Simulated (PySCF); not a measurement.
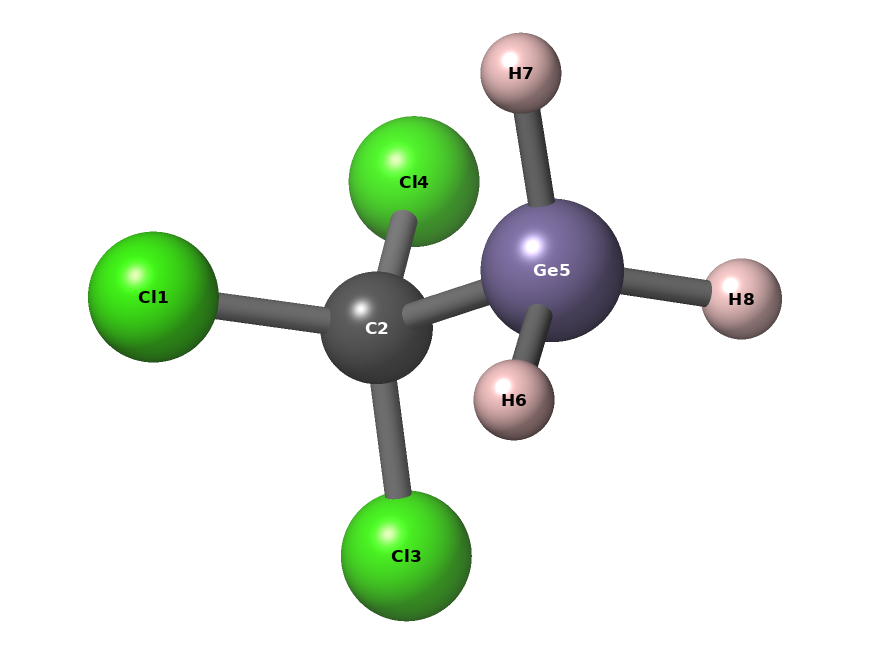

Computed geometry: PBE0-D3(BJ)/def2-SVP optimisation. No frequency run is at hand to confirm it as a minimum. Method: TDDFT CAM-B3LYP/def2-SVPD, vertical, gas phase, core orbitals frozen in the response (PySCF 2.14.0), and the same with a continuum solvent (IEF-PCM, Bondi radii x 1.2, gas-phase geometry).

How do dipole (D), HOMO–LUMO gap (eV), lowest singlet (eV) change in chloroform (ε = 4.7), dimethylsulfoxide (ε = 46.8)?

```tsv
medium	dipole (D)	HOMO–LUMO gap (eV)	lowest singlet (eV)
gas phase	1.75	9.83	6.18
chloroform	2.18	9.85	6.16
dimethylsulfoxide	2.36	9.86	6.16
```

Run times: 3 timed runs behind this (TDDFT CAM-B3LYP/def2-SVPD; inputs of 8 atoms) needed 24 to 28 s of wall time each, on one thread (processor not recorded).
